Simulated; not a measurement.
## Run report: Mt, atomic calculation

A free Mt atom in the configuration [Rn] 5f14 6d6.75 7s2 7p0.25 (6d3/2: 4, 6d5/2: 2.75, 7p1/2: 0.25). Computed at this level: Dirac Kohn-Sham, PBE, spin-unpolarised, spherical densities, finite nucleus (the in-house radial solver).

## The program's output
```
1s1/2   1   2.0000       -6533.36176739
2s1/2   1   2.0000       -1309.61927548
2p1/2   1   2.0000       -1274.56993688
2p3/2   1   4.0000        -932.95112653
3s1/2   1   2.0000        -347.90932369
3p1/2   1   2.0000        -330.83832329
3p3/2   1   4.0000        -248.77806987
3d3/2   1   4.0000        -221.92333752
3d5/2   1   6.0000        -207.41516785
4s1/2   1   2.0000         -97.57483503
4p1/2   1   2.0000         -89.29121901
4p3/2   1   4.0000         -66.18031478
4d3/2   1   4.0000         -53.23357844
4d5/2   1   6.0000         -49.39183774
4f5/2   1   6.0000         -32.37077531
4f7/2   1   8.0000         -31.25399833
5s1/2   1   2.0000         -24.40381349
5p1/2   1   2.0000         -20.76533099
5p3/2   1   4.0000         -14.31262413
5d3/2   1   4.0000          -9.00132797
5d5/2   1   6.0000          -8.07368057
5f5/2   1   6.0000          -1.91643221
5f7/2   1   8.0000          -1.73594881
6s1/2   1   2.0000          -4.08647097
6p1/2   1   2.0000          -2.84237349
6p3/2   1   4.0000          -1.61511954
6d3/2   1   4.0000          -0.27720993
6d5/2   1   2.7500          -0.19600939
7s1/2   1   2.0000          -0.30592191
7p1/2   1   0.2500          -0.09837218
7p3/2   1   0.0000          -0.03376711
Etot -43950.34694354893
Ekin 60893.72966262537
Encl -120010.93301197031
Eh 15831.872198039331
Exc -665.01579224332
err 7.716417772864278e-10
it 15
```

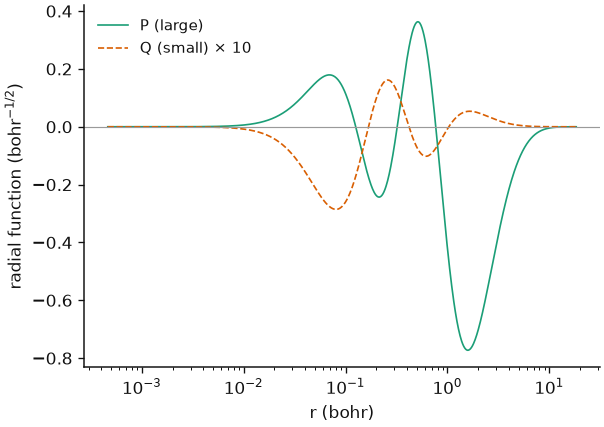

*The large and small radial components of one occupied spinor.*

It is 6d5/2. The spinor has κ = −3: the large component has l = 2 and 3 radial nodes (r = 0.126, 0.321 and 0.768 bohr), the small one has l = 3. The small component carries 0.016 % of the norm; ⟨r⟩ = 2.07 bohr and the eigenvalue is −5.33 eV. The nodes of P give n − l − 1 and its extent picks the shell; Q has as many nodes as P for κ < 0 and one more for κ > 0.

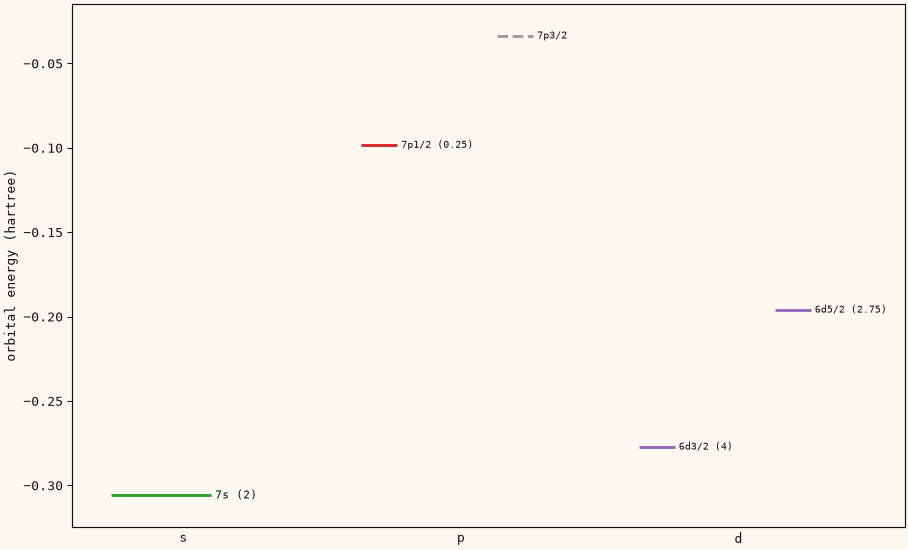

*The outer levels are drawn by angular momentum (occupations in brackets, the lower j at the left of each column, empty levels dashed).*

The highest occupied level is 7p1/2 at −0.0984 hartree. From the top down the occupied levels run 7p1/2 (−0.0984 hartree), 6d5/2 (−0.196 hartree), 6d3/2 (−0.277 hartree), 7s (−0.306 hartree). The lowest empty level drawn is 7p3/2 at −0.0338 hartree. Spin-orbit splittings: 7p 0.0646 hartree, 6d 0.0812 hartree.

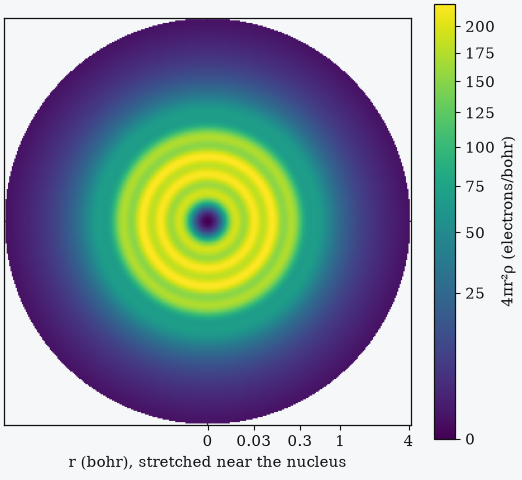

*The radial density 4πr²ρ as a disc about the nucleus, with the radius drawn as r to the power 0.3.*

There are 5 maxima, at r = 0.00602, 0.0323, 0.0929, 0.220 and 0.507 bohr, parted by minima at 0.0141, 0.0566, 0.160 and 0.439 bohr, inside which lie 2.2, 10.6, 30.3 and 63.7 electrons. The outermost maximum rises little above the minimum before it. The configuration has 7 principal shells, so not every shell has a maximum of its own.

## The input
```
Z 109
configuration [Rn] 5f14 6d6.75 7s2 7p0.25
relativity Dirac
functional pbe,pbe
spin unpolarised
j_filling energy
nucleus finite rms 6.0196 fm
c 137.035999084
```

Energies in input and log are in hartree, lengths in bohr (the nuclear radius in fm).

## Summary

- outcome: converged
- total energy: −43950.3469 hartree
- kinetic energy: 60893.7297 hartree
- electron–nucleus energy: −120010.9330 hartree
- Hartree energy: 15831.8722 hartree
- exchange–correlation energy: −665.015792 hartree
- radius at density 0.001 e/bohr³: 4.59 bohr
- SCF iterations: 15
- hardware: 1 CPU thread, shared host

Time and hardware: the run behind this took 0.3 s of wall time on one thread (processor not recorded).
